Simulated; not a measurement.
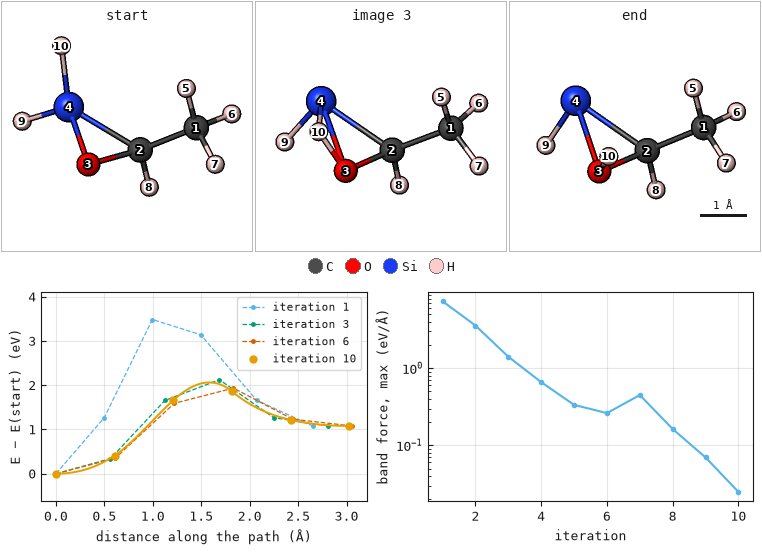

A search for the minimum-energy path of C$_{2}$H$_{6}$OSi by the nudged elastic band. Images are numbered from 0 (start) to 5 (end). The plot follows the band through its iterations. Style: ball-and-stick. Shown from a free direction.

The calculation used an electronic-structure code, RKS B3LYP-D4/def2-SVP. Set-up: 4 movable images; no climbing image; force threshold 0.05 eV/Å; iteration limit 60; starting path through a guess of the saddle point.

Did the band converge, and can the barrier be trusted?

The run is converged, with reservations. The band converged in 10 iterations. The largest component of the band force went from 7.4 to 0.025 eV/Å. No image climbed, so unless symmetry puts the highest image on the saddle point, the true maximum along this path can be higher. The first iteration put the highest image at 3.49 eV. Forward barrier 1.86 eV, backward barrier 0.78 eV, with image 3 at the top; the reaction energy is +1.08 eV.

The run took 64 s on 2 threads of Intel(R) Xeon(R) CPU @ 2.60GHz (Ice Lake), with other jobs on the host, peak memory 0.19 GiB.
